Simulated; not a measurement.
# Layer-resolved density of states of Sr/Al(110)

The density of states of Sr/Al(110), projected onto the atoms of each layer (PBE-D3(BJ), 4 × 5 k-points in the plane). Symbols along the top name the layers, the dashed line is the Fermi level. The brightest or darkest 1 % of values share one colour.

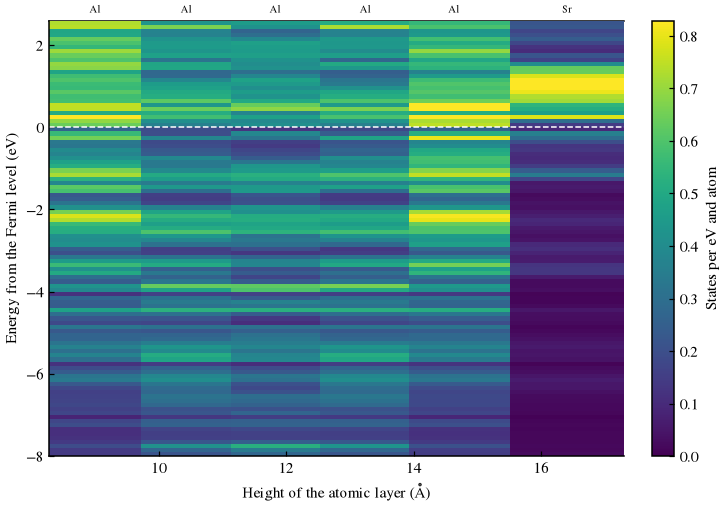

Within 1 eV of the Fermi level the Al layer at 14.6 Å has the most states, 0.60 per eV and atom, and several layers, among them the Al one at 11.8 Å, the fewest, 0.36. There is one Sr atom to 46.4 Å² of surface. Sr sits on the upper face alone. The lower face is bare. Only some of the empty bands were computed, so the map stops below the last of them and may lack states near its top.

The run (relaxation of atoms and DOS, PBE-D3(BJ), SrAl20, 21 atoms, k-mesh 4×5×1, cutoff 420 eV) took 2.9 min on 4 threads of Arm Neoverse V1, shared host.
